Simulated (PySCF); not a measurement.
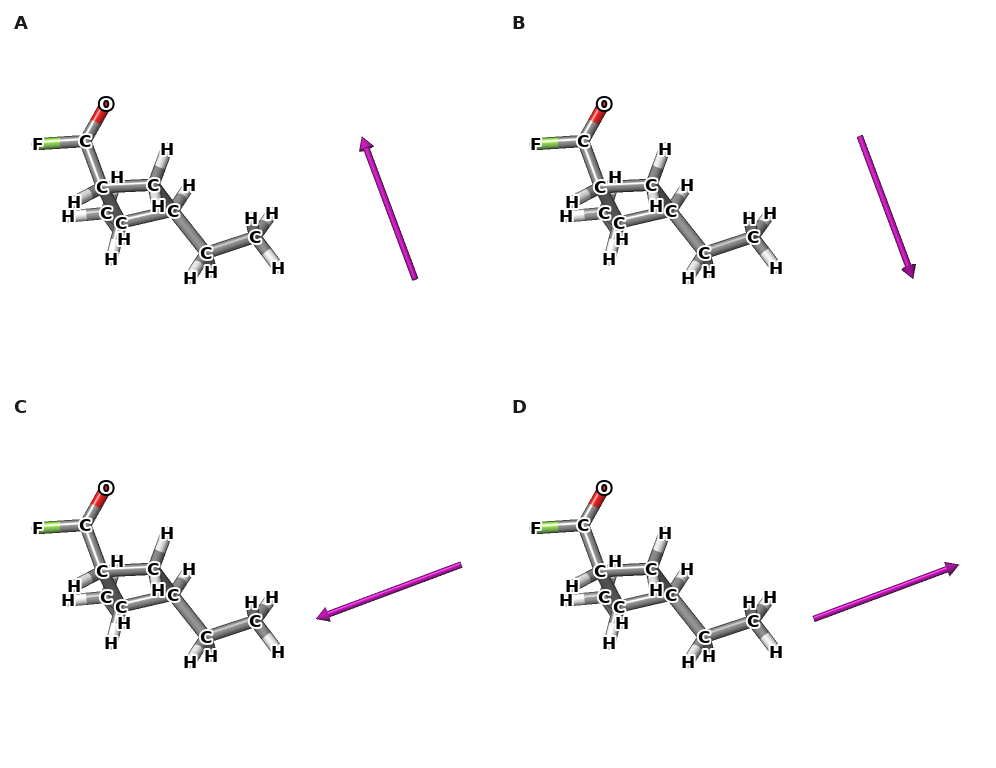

The same molecule four times, each with an arrow. The computed structure is the end point of a GFN2-xTB optimisation. No frequency run is at hand to confirm it as a minimum. Level of theory: PBE0/pcSseg-1, gas phase (PySCF 2.14.0).

Which arrow points along the dipole moment, from the negative to the positive end?

Answer. B. The dipole moment is 3.34 D.

Time and hardware: the PBE0/pcSseg-1 NMR shielding run behind this (23 atoms in its input) took 3.2 min of wall time on one thread (processor not recorded).
